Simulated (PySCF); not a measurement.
```xyz
2

Cu    0.0000    0.0000   -0.3496
O     0.0000    0.0000    1.3754
```

All numbers below come from PBE0/cc-pVDZ(-PP), non-relativistic Hamiltonian with scalar-relativistic core potentials where named, at a bond length of 1.725 Å in PySCF.

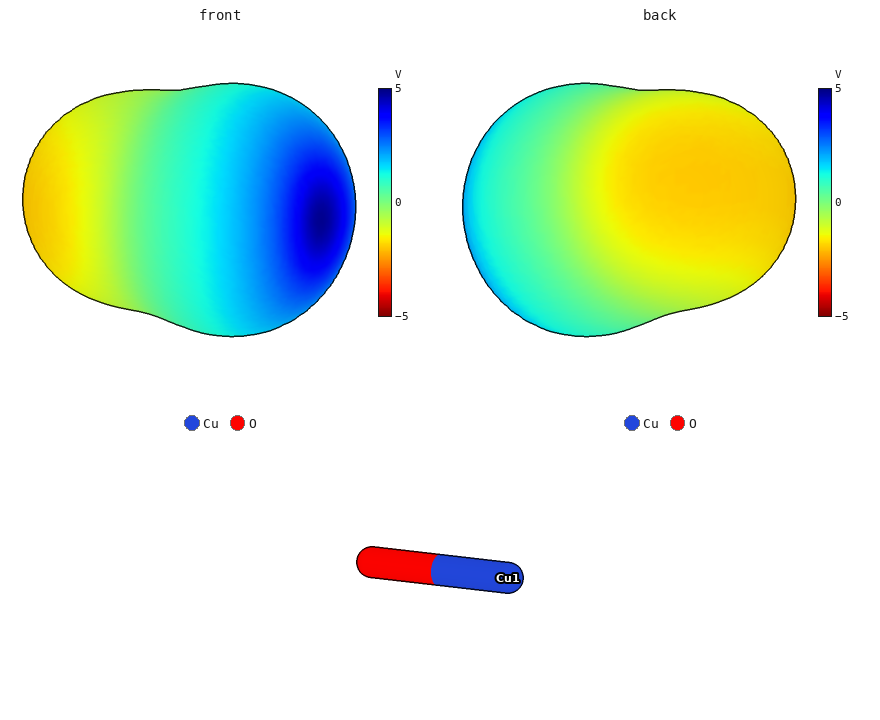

CuO (doublet). The molecular electrostatic potential painted on the density surface at 0.002 e/bohr³, seen from the front and from behind; the colour scale runs from red (negative) to blue (positive). The bare structure is drawn below in the same view.

Describe the electrostatic potential map.

The most negative region (about −2.0 V) lies over O2, the most positive (about +4.7 V) over Cu1. O2 is a likely acceptor of a hydrogen bond.
